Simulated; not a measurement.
# What a change does: single-point calculation on C₆H₆

System: C₆H₆, charge +1, multiplicity 2.
Method of run A: UKS r2SCAN-D4/def2-TZVPP.

The geometry comes from this level: PBE0-D4/def2-TZVPP. Text and figures count atoms from 1; the logs count them from 0 in places.

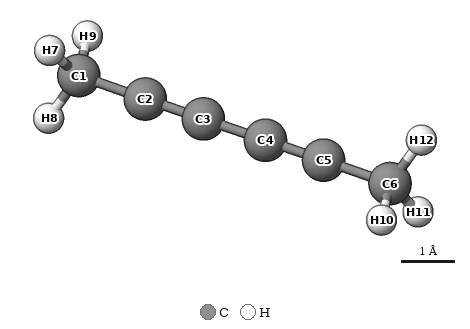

The structure as given in the input (ball-and-stick view, seen at a tilt; atoms are numbered from 1 in the order of the input).

### The input, run A
```yaml
crystal:
  periodic: [false, false, false]
  atoms:
    - { symbol: C, position_ang: [2.73271052, -1.85452284, 0.28664094] }
    - { symbol: C, position_ang: [1.56606886, -1.05268631, 0.16770609] }
    - { symbol: C, position_ang: [0.54577471, -0.36700665, 0.05658644] }
    - { symbol: C, position_ang: [-0.54425975, 0.36861059, -0.06079378] }
    - { symbol: C, position_ang: [-1.56423213, 1.05474237, -0.17209842] }
    - { symbol: C, position_ang: [-2.73155481, 1.85593302, -0.28859492] }
    - { symbol: H, position_ang: [2.91731511, -2.13230758, 1.32814912] }
    - { symbol: H, position_ang: [3.60476594, -1.35687548, -0.14550356] }
    - { symbol: H, position_ang: [2.56504427, -2.78485104, -0.27710622] }
    - { symbol: H, position_ang: [-2.59491122, 2.74945199, 0.33942048] }
    - { symbol: H, position_ang: [-2.88330834, 2.19303114, -1.3172895] }
    - { symbol: H, position_ang: [-3.61329316, 1.32674078, 0.0835233] }
magnetization:
  spin_polarized: true
  initial_magnetization: 1
total_charge: 1
basis:
  gaussian: { orbitals: def2-TZVPP }
hamiltonian:
  xc: r2scan
  dispersion: d4
```

Launched with:
```bash
dft run input.yaml --threads 4 --pin off --max-ram 10240MiB --backend cpu --events-out ev --progress --plain --runs-dir out
```

Hardware: 4 threads of Arm Neoverse V2, 24 GiB of memory available, shared host.

### Output (run A)
```
Engine: dft, aarch64-unknown-linux-gnu
Functional definition: r2SCAN
  parameter k0 = 0.174
  parameter k1 = 0.065
  parameter a1 = 4.9479
  exchange = r2scan_x(k0 = k0, k1 = k1, a1 = a1)
  correlation = r2scan_c
1434 factors; their error is unknown
mean field evaluation 1: about -6291.9566 eV, gradient 5.6e1 eV
mean field evaluation 2: about -6292.9064 eV, gradient 5.2e1 eV
mean field evaluation 4: about -6306.6171 eV, gradient 6.7e0 eV
mean field evaluation 8: about -6306.8354 eV, gradient 1.5e-1 eV
mean field evaluation 16: about -6306.7933 eV, gradient 7.3e-4 eV
mean field evaluation 32: about -6306.7933 eV, gradient 7.8e-5 eV
mean field -6306.79328837 eV, -231.7703784496 hartree, gradient 9.1e-6 eV, S^2 0.761071; 3 other end points of the search recorded, 0 dependent functions left out
reference -6306.79330448 eV, -231.7703790418 hartree; 21, 20 occupied and 249, 250 virtual orbitals, 1434 factors
Total energy: -6306.83888954 eV, -231.7720542616 hartree
```

For run B the input was changed thus:
```diff
-  xc: r2scan
+  xc: pbe
```

Predict how the results change.

The total energies belong to different methods, so their difference says nothing on which is more stable or more accurate. The functional changes from r2SCAN to PBE. On the same kind of shared host run B took about 0.44 times as long.

### Output (run B)
```
Engine: dft, aarch64-unknown-linux-gnu
Functional definition: PBE
  parameter kappa = 0.804
  parameter beta = 0.06672455060314922
  exchange = pbe_x(kappa = kappa, mu = beta*pi^2/3)
  correlation = pbe_c(beta = beta)
1434 factors; their error is unknown
mean field evaluation 1: about -6283.7966 eV, gradient 6.3e1 eV
mean field evaluation 2: about -6278.2296 eV, gradient 6.7e1 eV
mean field evaluation 4: about -6301.7173 eV, gradient 1.2e1 eV
mean field evaluation 8: about -6302.3285 eV, gradient 1.7e-1 eV
mean field evaluation 16: about -6302.2897 eV, gradient 9.5e-3 eV
mean field evaluation 32: about -6302.2897 eV, gradient 1.3e-5 eV
mean field -6302.28972935 eV, -231.6048757083 hartree, gradient 8.4e-6 eV, S^2 0.753576; 3 other end points of the search recorded, 0 dependent functions left out
reference -6302.28977277 eV, -231.6048773039 hartree; 21, 20 occupied and 249, 250 virtual orbitals, 1434 factors
Total energy: -6302.46499964 eV, -231.6113167727 hartree
```

### The two runs side by side

```csv
quantity,run A,run B
outcome,converged,converged
total energy (hartree),−231.772054,−231.611317
⟨S²⟩,0.761,0.754
basis functions,270,270
wall time (shared host),33 s,14 s
```
